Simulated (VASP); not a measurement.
# Band-edge properties of PtSe, part 2 of 3

Aim: the gap of PtSe, the masses at its band edges and their response to strain. The cell is generated by rule, not measured, and may not be a known phase.

VASP 6.6.1, plane waves and PAW; the level of theory is named at each step.

So far. Step 3 (Bands on a dense mesh): Of the bands kept, 2 cross the Fermi level on this path.

The structure was built from a prototype and need not be the compound's stable phase.

**4. Bands with spin-orbit coupling**

This step: PBEsol, spin-orbit coupling; plane waves and PAW (Pt, Se); invented cell (VASP 6.6.1).

Spin-orbit coupling can split and shift the band edges, more so for heavy elements, so the bands are solved again with spinors.

INCAR

```
SYSTEM = PtSe
PREC = Accurate
ENCUT = 400
EDIFF = 1E-06
NELM = 100
ISMEAR = 0
SIGMA = 0.02
LREAL = .FALSE.
ALGO = Normal
GGA = PS
LNONCOLLINEAR = .TRUE.
MAGMOM = 0 0 0 0 0 0
NBANDS = 28
GGA_COMPAT = .FALSE.
LASPH = .TRUE.
LSORBIT = .TRUE.
LMAXMIX = 4
LORBIT = 11
LWAVE = .FALSE.
LCHARG = .FALSE.
KPAR = 4
ISIF = 2
```

POSCAR

```
PtSe
1.0
    0.0000000000      2.7300000000      2.7300000000
    2.7300000000      0.0000000000      2.7300000000
    2.7300000000      2.7300000000      0.0000000000
Pt Se
1 1
Direct
    0.0000000000      0.0000000000      0.0000000000
    0.5000000000      0.5000000000      0.5000000000
```

KPOINTS

```
Automatic mesh
0
Gamma
8 8 8
0 0 0
```

KPOINTS_OPT

```
Line mode
16
Line-mode
Reciprocal
  0.00000000   0.00000000   0.00000000 GAMMA
  0.50000000   0.00000000   0.50000000 X

  0.50000000   0.00000000   0.50000000 X
  0.50000000   0.25000000   0.75000000 W

  0.50000000   0.25000000   0.75000000 W
  0.37500000   0.37500000   0.75000000 K

  0.37500000   0.37500000   0.75000000 K
  0.00000000   0.00000000   0.00000000 GAMMA

  0.00000000   0.00000000   0.00000000 GAMMA
  0.50000000   0.50000000   0.50000000 L

  0.50000000   0.50000000   0.50000000 L
  0.62500000   0.25000000   0.62500000 U

  0.62500000   0.25000000   0.62500000 U
  0.50000000   0.25000000   0.75000000 W

  0.50000000   0.25000000   0.75000000 W
  0.50000000   0.50000000   0.50000000 L

  0.50000000   0.50000000   0.50000000 L
  0.37500000   0.37500000   0.75000000 K

  0.62500000   0.25000000   0.62500000 U
  0.50000000   0.00000000   0.50000000 X
```

The projector-augmented-wave data sets are Pt and Se (PBE family, release 64).

Run with:

```sh
$ mpirun -np 4 vasp_ncl
```

The program printed:

```text
[... set-up lines as in an earlier step ...]
 entering main loop
       N       E                     dE             d eps       ncg     rms          rms(c)
DAV:   1     0.664638659279E+02    0.66464E+02   -0.61105E+03  1648   0.824E+02
DAV:   2    -0.816524969020E+01   -0.74629E+02   -0.68981E+02  1944   0.190E+02
DAV:   3    -0.112237033477E+02   -0.30585E+01   -0.30060E+01  1872   0.366E+01
DAV:   4    -0.112455377940E+02   -0.21834E-01   -0.21825E-01  1876   0.346E+00
DAV:   5    -0.112458178437E+02   -0.28005E-03   -0.28005E-03  1796   0.386E-01    0.879E+00
DAV:   6    -0.110168632370E+02    0.22895E+00   -0.74369E-01  1752   0.884E+00    0.524E+00
DAV:   7    -0.109889056034E+02    0.27958E-01   -0.43693E-02  1696   0.246E+00    0.300E+00
DAV:   8    -0.109826430838E+02    0.62625E-02   -0.19452E-02  1764   0.987E-01    0.803E-01
DAV:   9    -0.109823818617E+02    0.26122E-03   -0.39811E-04  1748   0.184E-01    0.207E-01
DAV:  10    -0.109822211962E+02    0.16067E-03   -0.58648E-04  1684   0.157E-01    0.340E-02
DAV:  11    -0.109822070939E+02    0.14102E-04   -0.49479E-05  1704   0.709E-02    0.120E-02
DAV:  12    -0.109822080035E+02   -0.90957E-06   -0.36677E-06  1788   0.117E-02
   1 F= -.10982208E+02 E0= -.10982006E+02  d E =-.404190E-03  mag=    -0.0000    -0.0000     0.0000
 Start KPOINTS_OPT (optional k-point list driver)
k-point batch [1-29\160]
       N       E                     dE             ncg
DAV:   1     0.304475093500E+04   -0.75997E+04     1640
DAV:   2     0.943236956693E+03   -0.21015E+04     1912
DAV:   3     0.866199125554E+03   -0.77038E+02     2028
DAV:   4     0.865628379729E+03   -0.57075E+00     1876
DAV:   5     0.865619526962E+03   -0.88528E-02     1840
DAV:   6     0.865619313882E+03   -0.21308E-03     1884
DAV:   7     0.865619307858E+03   -0.60246E-05     1736
DAV:   8     0.865619307645E+03   -0.21295E-06     1276
[...]
k-point batch [146-160\160]
       N       E                     dE             ncg
DAV:   1     0.820111723640E+04   -0.59783E+04      848
DAV:   2     0.714938494795E+04   -0.10517E+04      956
DAV:   3     0.711106095588E+04   -0.38324E+02     1108
DAV:   4     0.711078254301E+04   -0.27841E+00      968
DAV:   5     0.711077827752E+04   -0.42655E-02      980
DAV:   6     0.711077817647E+04   -0.10105E-03      984
DAV:   7     0.711077817380E+04   -0.26721E-05      884
DAV:   8     0.711077817369E+04   -0.11198E-06      748
```

It took 46 s on 4 MPI ranks of AMD EPYC 9R45, shared host; peak memory 1 GiB.

Parts of OUTCAR (step 4):

```text
The static configuration has the point symmetry O_h .

 Found     29 irreducible k-points:

   k-points           NKPTS =     29   k-points in BZ     NKDIM =     29   number of bands    NBANDS=     28

   NELECT =      16.0000    total number of electrons

 E-fermi :   6.0637

 k-point     1 :       0.0000    0.0000    0.0000
  band No.  band energies     occupation
    ...
     14       4.3548      1.00000
     15       4.9510      1.00000
     16       4.9510      1.00000
     17       4.9510      1.00000
     18       4.9510      1.00000
     19       6.7350      0.00000
     20       6.7350      0.00000
     21      15.9121      0.00000
     22      15.9121      0.00000
     23      16.9339      0.00000
    ...

 k-point     2 :       0.1250    0.0000    0.0000
  band No.  band energies     occupation
    ...
     14       4.2788      1.00000
     15       5.4930      1.00000
     16       5.4930      1.00000
     17       5.6579      1.00000
     18       5.6579      1.00000
     19       8.1188      0.00000
     20       8.1188      0.00000
     21      14.6112      0.00000
     22      14.6112      0.00000
     23      15.8368      0.00000
    ...

  Total       -3.7693678     -3.7693678     -3.7693678     -0.0000000     -0.0000000      0.0000000
  in kB     -148.4093139   -148.4093139   -148.4093139     -0.0000000     -0.0000000      0.0000000
  external PRESSURE =    -148.4093139 kB  Pullay stress =       0.0000000 kB

 POSITION                                       TOTAL-FORCE (eV/Angst)
 -----------------------------------------------------------------------------------
      0.00000      0.00000      0.00000         0.000000      0.000000      0.000000
      2.73000      2.73000      2.73000        -0.000000     -0.000000     -0.000000
 -----------------------------------------------------------------------------------
    total drift:                               -0.000000      0.000000      0.000000

  FREE ENERGIE OF THE ION-ELECTRON SYSTEM (eV)
  ---------------------------------------------------
  free  energy   TOTEN  =       -10.9822080035 eV

  energy  without entropy=      -10.9818038134  energy(sigma->0) =      -10.98200591

 Spin-Orbit-Coupling matrix elements
 Ion:    1  E_soc:     -0.6851442
 Ion:    2  E_soc:     -0.0305705

 total charge
# of ion       s       p       d       tot
------------------------------------------
    1        0.586   0.326   8.080   8.991
    2        1.479   2.112   0.075   3.666
--------------------------------------------------
tot          2.065   2.438   8.155  12.658

 magnetization (x)
# of ion       s       p       d       tot
------------------------------------------
    1        0.000   0.000   0.000   0.000
    2        0.000   0.000   0.000   0.000
--------------------------------------------------
tot          0.000   0.000   0.000   0.000

 magnetization (y)
# of ion       s       p       d       tot
------------------------------------------
    1       -0.000   0.000   0.000  -0.000
    2        0.000  -0.000   0.000  -0.000
--------------------------------------------------
tot         -0.000   0.000   0.000  -0.000

 magnetization (z)
# of ion       s       p       d       tot
------------------------------------------
    1        0.000   0.000  -0.000   0.000
    2        0.000  -0.000   0.000  -0.000
--------------------------------------------------
tot          0.000   0.000  -0.000   0.000

[... 7 parts as in an earlier step ...]

[... 5 further parts left out ...]
```

This step gave:

```
bands                   : 28
irreducible k-points    : 29
free energy (TOTEN)     : -10.98 eV
energy at zero smearing : -10.98 eV
Fermi energy            : 6.064 eV
pressure                : -14.84 GPa
```

The spin moment in the PAW sphere vanishes on all atoms.

On-site spin-orbit energy by atom:

```csv
atom,on-site spin-orbit energy (eV)
Pt1,-0.685
Se2,-0.031
```

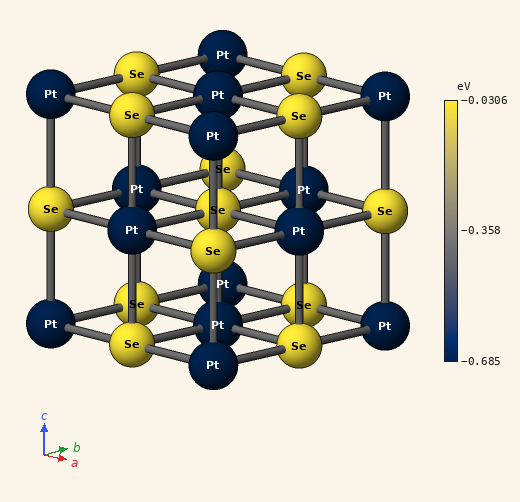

Atoms coloured by on-site spin-orbit energy. Some periodic images of atoms are drawn too.

Electronic bands along the path, in eV, zero at the Fermi level; # counts the bands kept:

```csv
point,#11,#12,#13,#14,#15,#16,#17,#18
Γ,-1.71,-1.71,-1.11,-1.11,-1.11,-1.11,0.67,0.67
X,-2.31,-2.31,-1.23,-1.23,-0.90,-0.90,-0.09,-0.09
W,-1.26,-1.26,-1.21,-1.21,-0.99,-0.99,4.39,4.39
K,-1.26,-1.26,-0.95,-0.95,-0.03,-0.03,2.38,2.38
Γ,-1.71,-1.71,-1.11,-1.11,-1.11,-1.11,0.67,0.67
L,-1.19,-1.19,2.43,2.43,2.49,2.49,3.18,3.18
U,-1.26,-1.26,-0.95,-0.95,-0.03,-0.03,2.38,2.38
W,-1.26,-1.26,-1.21,-1.21,-0.99,-0.99,4.39,4.39
L,-1.19,-1.19,2.43,2.43,2.49,2.49,3.18,3.18
K,-1.26,-1.26,-0.95,-0.95,-0.03,-0.03,2.38,2.38
jump to U,-1.26,-1.26,-0.95,-0.95,-0.03,-0.03,2.38,2.38
X,-2.31,-2.31,-1.23,-1.23,-0.90,-0.90,-0.09,-0.09
```

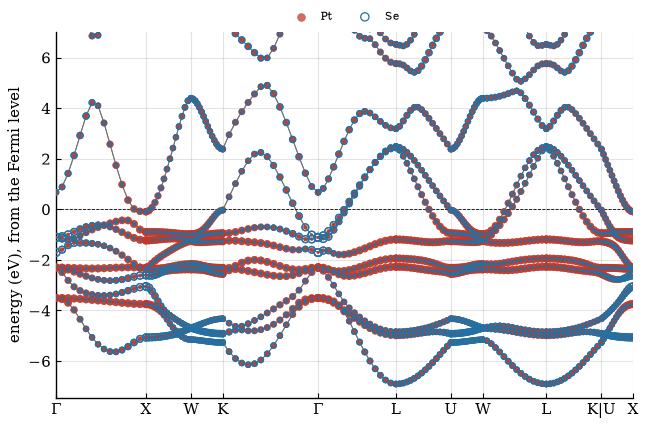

Electronic bands along the path; dots are coloured as in the legend, and their area grows with the weight.

**5. Orbitals for bands with HSE06, ENCUT 400**

This step: PBE; plane waves and PAW (Pt, Se); invented cell (VASP 6.6.1).

The hybrid starts from PBE orbitals, which saves many expensive cycles.

INCAR

```
SYSTEM = PtSe
PREC = Accurate
ENCUT = 400
EDIFF = 1E-05
NELM = 100
ISMEAR = 0
SIGMA = 0.02
LREAL = .FALSE.
ALGO = Normal
GGA = PE
NBANDS = 14
LASPH = .TRUE.
LORBIT = 11
LWAVE = .TRUE.
LCHARG = .FALSE.
KPAR = 4
```

POSCAR is that of step 4.

KPOINTS

```
Automatic mesh
0
Gamma
4 4 4
0 0 0
```

Run with:

```sh
$ mpirun -np 4 vasp_std
```

The program printed:

```text
[banner, memory and clock lines left out]
running    4 mpi-ranks, on    1 nodes
 distrk:  each k-point on    1 cores,    4 groups
 distr:  one band on    1 cores,    1 groups

 POSCAR found type information on POSCAR PtSe
 POSCAR found :  2 types and       2 ions
 LDA part: xc-table for (Slater+PW92), standard interpolation
 POSCAR, INCAR and KPOINTS ok, starting setup
 FFT: planning ... GRIDC
 FFT: planning ... GRID_SOFT
 FFT: planning ... GRID
 WAVECAR not read
 entering main loop
       N       E                     dE             d eps       ncg     rms          rms(c)
DAV:   1     0.581414447099E+02    0.58141E+02   -0.62189E+03   232   0.807E+02
DAV:   2    -0.777425939095E+01   -0.65916E+02   -0.61278E+02   272   0.179E+02
DAV:   3    -0.951266903737E+01   -0.17384E+01   -0.17236E+01   248   0.284E+01
DAV:   4    -0.952117672783E+01   -0.85077E-02   -0.85067E-02   278   0.233E+00
DAV:   5    -0.952127654044E+01   -0.99813E-04   -0.99813E-04   260   0.252E-01    0.740E+00
DAV:   6    -0.937055392449E+01    0.15072E+00   -0.88884E-01   230   0.799E+00    0.520E+00
DAV:   7    -0.931928753423E+01    0.51266E-01   -0.11259E-01   236   0.314E+00    0.303E+00
DAV:   8    -0.931727617578E+01    0.20114E-02   -0.29668E-02   242   0.125E+00    0.321E-01
DAV:   9    -0.931652041114E+01    0.75576E-03   -0.38253E-03   236   0.498E-01    0.260E-01
DAV:  10    -0.931623991463E+01    0.28050E-03   -0.17475E-03   260   0.358E-01    0.738E-02
DAV:  11    -0.931619996727E+01    0.39947E-04   -0.57083E-05   230   0.694E-02    0.126E-02
DAV:  12    -0.931620085864E+01   -0.89136E-06   -0.12867E-05   168   0.291E-02
   1 F= -.93162009E+01 E0= -.93130635E+01  d E =-.627480E-02
 writing wavefunctions
```

Wall time 2.6 s (4 MPI ranks); peak memory 0.53 GiB; 8 s of CPU time.

Parts of OUTCAR (step 5):

```text
   k-points           NKPTS =      8   k-points in BZ     NKDIM =      8   number of bands    NBANDS=     14

   NELECT =      16.0000    total number of electrons

 E-fermi :   6.3244

 k-point     1 :       0.0000    0.0000    0.0000
  band No.  band energies     occupation
    ...
      5       3.5323      2.00000
      6       3.5323      2.00000
      7       4.8295      2.00000
      8       4.8295      2.00000
      9       4.8295      2.00000
     10       6.9524      0.00000
     11      16.2332      0.00000
     12      17.2374      0.00000
     13      17.2374      0.00000
     14      17.2374      0.00000

  Total       -2.0053214     -2.0053214     -2.0053214      0.0000000      0.0000000      0.0000000
  in kB      -78.9544531    -78.9544531    -78.9544531      0.0000000      0.0000000      0.0000000
  external PRESSURE =     -78.9544531 kB  Pullay stress =       0.0000000 kB

 POSITION                                       TOTAL-FORCE (eV/Angst)
 -----------------------------------------------------------------------------------
      0.00000      0.00000      0.00000        -0.000000      0.000000     -0.000000
      2.73000      2.73000      2.73000         0.000000     -0.000000      0.000000
 -----------------------------------------------------------------------------------
    total drift:                               -0.000000      0.000000      0.000000

  FREE ENERGIE OF THE ION-ELECTRON SYSTEM (eV)
  ---------------------------------------------------
  free  energy   TOTEN  =        -9.3162008586 eV

  energy  without entropy=       -9.3099260567  energy(sigma->0) =       -9.31306346

[... 6 parts as in an earlier step ...]

[... 10 further parts left out ...]
```

Numbers from this step:

```yaml
bands: 14
irreducible_k_points: 8
free_energy_toten: -9.316 eV
energy_at_zero_smearing: -9.313 eV
fermi_energy: 6.324 eV
pressure: -7.895 GPa
```

The run ends at a pressure of -7.90 GPa.

**6. Bands with HSE06, ENCUT 400**

This step: HSE06; plane waves and PAW (Pt, Se); invented cell (VASP 6.6.1).

A quarter of screened exact exchange corrects much of the semilocal gap error; its cost forces a coarser mesh.

INCAR

```
SYSTEM = PtSe
PREC = Accurate
ENCUT = 400
EDIFF = 1E-06
NELM = 100
ISMEAR = 0
SIGMA = 0.02
LREAL = .FALSE.
ALGO = Normal
LHFCALC = .TRUE.
AEXX = 0.25
GGA = PE
HFSCREEN = 0.2
LASPH = .TRUE.
NBANDS = 14
PRECFOCK = Fast
LORBIT = 11
LWAVE = .FALSE.
LCHARG = .FALSE.
KPAR = 4
ISIF = 2
```

POSCAR is that of step 5.

KPOINTS is that of step 5.

Edit KPOINTS_OPT of step 4 so:

```diff
@@ -1,3 +1,3 @@
 Line mode
-16
+8
 Line-mode
```

The WAVECAR or CHGCAR of an earlier step is read.

Run with:

```sh
$ mpirun -np 4 vasp_std
```

The program printed:

```text
[banner, memory and clock lines left out]
running    4 mpi-ranks, on    1 nodes
[...]
LDA part: xc-table for (Slater+PW92), standard interpolation
 found WAVECAR, reading the header
 POSCAR, INCAR and KPOINTS ok, starting setup
[...]
reading WAVECAR
 the WAVECAR file was read successfully
 initial charge from wavefunction
 entering main loop
       N       E                     dE             d eps       ncg     rms          rms(c)
DAV:   1    -0.110386779027E+02   -0.11039E+02   -0.40147E-01   224   0.584E+00    0.154E+00
DAV:   2    -0.110237644849E+02    0.14913E-01   -0.76387E-02   236   0.287E+00    0.741E-01
DAV:   3    -0.110288813181E+02   -0.51168E-02   -0.99534E-03   248   0.793E-01    0.512E-01
DAV:   4    -0.110277938752E+02    0.10874E-02   -0.17694E-03   230   0.439E-01    0.293E-01
[...]
DAV:  20    -0.110555096304E+02   -0.20979E-05   -0.26094E-07   142   0.440E-03    0.267E-02
DAV:  21    -0.110555108014E+02   -0.11710E-05   -0.93281E-08   136   0.274E-03    0.167E-02
DAV:  22    -0.110555115468E+02   -0.74546E-06   -0.41841E-08   142   0.185E-03
   1 F= -.11055512E+02 E0= -.11054187E+02  d E =-.265007E-02
 Start KPOINTS_OPT (optional k-point list driver)
k-point batch [1-8\80]
       N       E                     dE             ncg
DAV:   1     0.797476208036E+03   -0.14386E+04      240
DAV:   2     0.176828467726E+03   -0.62065E+03      254
DAV:   3     0.144847676321E+03   -0.31981E+02      278
DAV:   4     0.144483868832E+03   -0.36381E+00      242
DAV:   5     0.144480979802E+03   -0.28890E-02      260
DAV:   6     0.144480951531E+03   -0.28272E-04      254
DAV:   7     0.144480951159E+03   -0.37132E-06      184
k-point batch [9-16\80]
|                     _     ____    _    _    _____     _                     |
|                    | |   |  _ \  | |  | |  / ____|   | |                    |
|                    | |   | |_) | | |  | | | |  __    | |                    |
|                    |_|   |  _ <  | |  | | | | |_ |   |_|                    |
|                     _    | |_) | | |__| | | |__| |    _                     |
|                    (_)   |____/   \____/   \_____|   (_)                    |
|                                                                             |
|                                                                             |
|     internal error in CHECK_GEN_LAYOUT: G-vectors changed at ik:16 old:     |
|     744 new: 741                                                            |
|                                                                             |
|     If you are not a developer, you should not encounter this problem.      |
|     Please submit a bug report.                                             |
|                                                                             |

|                     _     ____    _    _    _____     _                     |
|                    | |   |  _ \  | |  | |  / ____|   | |                    |
|                    | |   | |_) | | |  | | | |  __    | |                    |
|                    |_|   |  _ <  | |  | | | | |_ |   |_|                    |
|                     _    | |_) | | |__| | | |__| |    _                     |
|                    (_)   |____/   \____/   \_____|   (_)                    |
|                                                                             |
|                                                                             |
|     internal error in CHECK_GEN_LAYOUT: G-vectors changed at ik:16 old:     |
|     744 new: 741                                                            |
|                                                                             |
|     If you are not a developer, you should not encounter this problem.      |
|     Please submit a bug report.                                             |
|                                                                             |

|                     _     ____    _    _    _____     _                     |
|                    | |   |  _ \  | |  | |  / ____|   | |                    |
|                    | |   | |_) | | |  | | | |  __    | |                    |
|                    |_|   |  _ <  | |  | | | | |_ |   |_|                    |
|                     _    | |_) | | |__| | | |__| |    _                     |
|                    (_)   |____/   \____/   \_____|   (_)                    |
|                                                                             |
|                                                                             |
|     internal error in CHECK_GEN_LAYOUT: G-vectors changed at ik:16 old:     |
|     744 new: 741                                                            |
|                                                                             |
|     If you are not a developer, you should not encounter this problem.      |
|     Please submit a bug report.                                             |
|                                                                             |

|                     _     ____    _    _    _____     _                     |
|                    | |   |  _ \  | |  | |  / ____|   | |                    |
|                    | |   | |_) | | |  | | | |  __    | |                    |
|                    |_|   |  _ <  | |  | | | | |_ |   |_|                    |
|                     _    | |_) | | |__| | | |__| |    _                     |
|                    (_)   |____/   \____/   \_____|   (_)                    |
|                                                                             |
|                                                                             |
|     internal error in CHECK_GEN_LAYOUT: G-vectors changed at ik:16 old:     |
|     744 new: 741                                                            |
|                                                                             |
|     If you are not a developer, you should not encounter this problem.      |
|     Please submit a bug report.                                             |
|                                                                             |

1
1
1
1
```

Run time: 64 s. Hardware: 4 MPI ranks.

The run ended with an error.

VASP's message: “internal error in CHECK_GEN_LAYOUT: G-vectors changed at ik:16 old: 744 new: 741”. No number of this run is used.

(Continued in part 3 of 3.)

[Lines on the potential files, build, host, timing and source positions are cut from VASP's logs without a mark.]

[Logs are printed without paths, hosts, clocks, repeated set-up lines and the standing remarks that a program may print on its own settings, such as how far it seeks lower states.]

[Hosts, paths, dates, database ids (printed as entryN), source tags and the programs' standing remarks are cut or masked in the printed files.]

[In band tables of VASP the shares of atoms and orbitals are scaled to a sum of 1 inside the atoms' spheres.]
